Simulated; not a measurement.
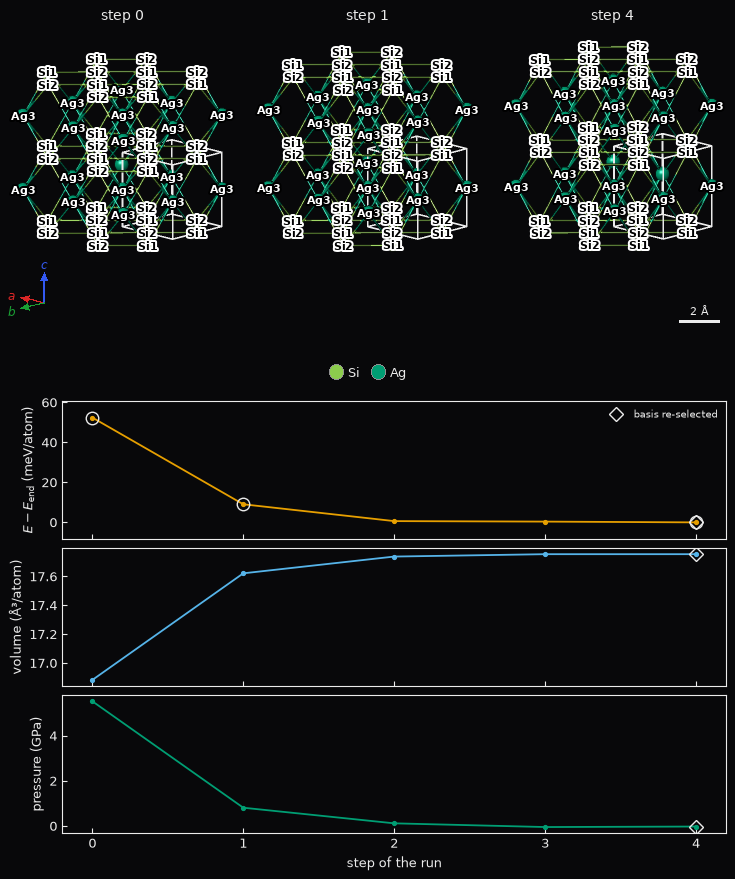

Frames of a relaxation of crystalline Si$_{2}$Ag (a generated structure, set up in P4/mmm) (coarse preliminary run), marked on the history of the run. A ball-and-stick model of the cell of the calculation, repeated 2 × 2 × 2 with one cell outlined, seen from a free direction.

These are results of an electronic-structure code, DFT PBE, scalar-relativistic, plane waves, PAW, not measurements.

Input
```yaml
crystal:
  lattice:
    - [3.59298252, 0.0, 0.0]
    - [0.0, 3.59298252, 0.0]
    - [0.0, 0.0, 3.92337567]
  atoms:
    - { symbol: Si, position: [0.0, 0.5, 0.0] }
    - { symbol: Si, position: [0.5, 0.0, 0.0] }
    - { symbol: Ag, position: [0.0, 0.0, 0.5] }
basis:
  ecutwfc: 420
kpoints:
  mp_grid: { grid: [6, 6, 4] }
hamiltonian:
  xc: pbe
scf:
  occupations: { method: gaussian, width: 0.1 }
  lower_state_search: "off"
output:
  forces: true
  stress: true
  eigenvalues: true
relax:
  adjacent_minimum: "off"
  f_tol: 0.04
  max_steps: 70
  cell: { stress_tol: 0.4 }
```

Launched with:
```bash
dft run input.yaml --threads 1 --pin off --max-ram 2560MiB --backend cpu --events-out ev --progress --plain --runs-dir out
```

Describe the path.

Answer. Over 3 accepted moves (4 points after the start) the energy falls by 52.4 meV per atom. All forces vanish by symmetry, so only the cell relaxes. The pressure goes from 5.53 to −0.02 GPa. At 1 point the geometry stayed and the basis and grid were re-selected for the new cell (energy shift of 0.4 meV per atom at most each time). The atoms keep their places relative to the cell (all moves are under 0.005 Å). The drawn cell changes as follows: a = b 3.593 → 3.537 Å (−1.5 %), c 3.923 → 4.256 Å (+8.5 %); the volume changes by +5.2 %. Some distances before and after: Si1–Ag3 2.660 → 2.767 Å, Si1–Si2 2.541 → 2.501 Å. The space group stays P4/mmm (No. 123). Energy changes below include the shifts from bases selected anew. From step 0 to 1: volume +4.4 %, energy −43.4 meV per atom. From step 1 to 4: volume +0.8 %, energy −9.1 meV per atom.

```
step  E − E(0), meV/atom  pressure, GPa  volume, Å³/atom                      note
   0                0.00           5.53           16.883                          
   1              -43.39           0.81           17.622                          
   2              -51.81           0.12           17.738                          
   3              -52.06          -0.05           17.754                          
   4              -52.45          -0.02           17.754  same geometry, new basis
```

Limits of the set-up: the k-point mesh may be coarse for a cell with partly filled bands.

Cost: the PBE cell relaxation behind this (3 atoms in its input) took 7.7 s on one thread of Arm Neoverse V2, with a peak memory of 0.32 GiB. The host was shared, and the program was a development build.
